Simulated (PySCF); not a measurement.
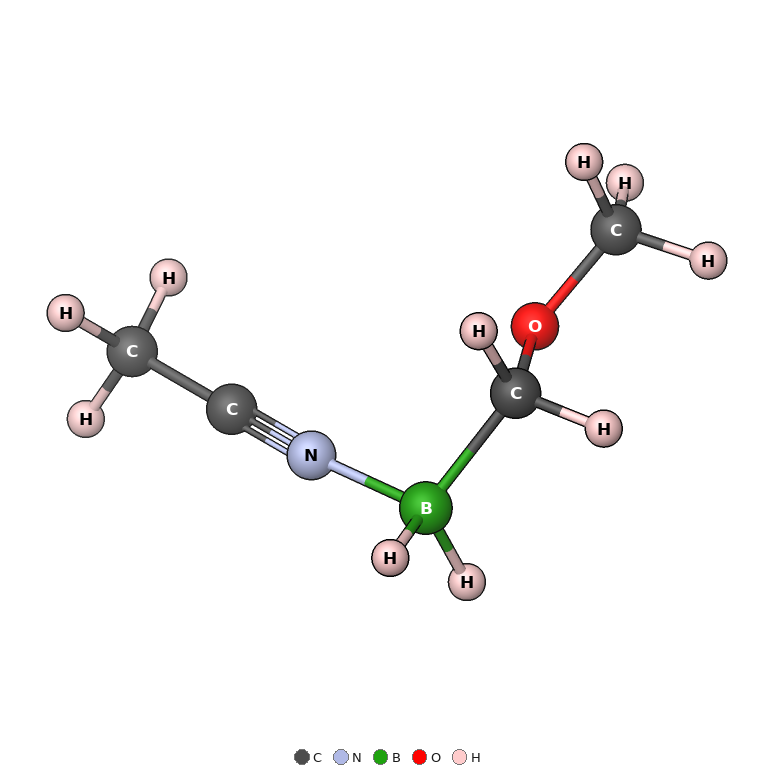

The geometry was computed by an optimisation with PBE0-D3(BJ)/def2-SVP. No frequency run is at hand to confirm it as a minimum. Properties computed with PBE0/def2-SVPD in acetonitrile (IEF-PCM) (PySCF 2.14.0). Excitations: vertical, linear response.

### Give the HOMO–LUMO gap at this level.

7.05 eV.

### What is the mean static polarisability?

107.2 bohr³.

### What is the HOMO energy (Kohn–Sham orbital)?

−7.19 eV.

### What is the brightest of the 6 lowest singlets?

6.46 eV.

Timing: the TDDFT PBE0/def2-SVPD run behind this (17 atoms in its input) took 95 s (wall time) on one thread of Intel Xeon at 2.5 GHz, with a peak memory of 1 GiB. The host was shared with other jobs, which can slow a run.
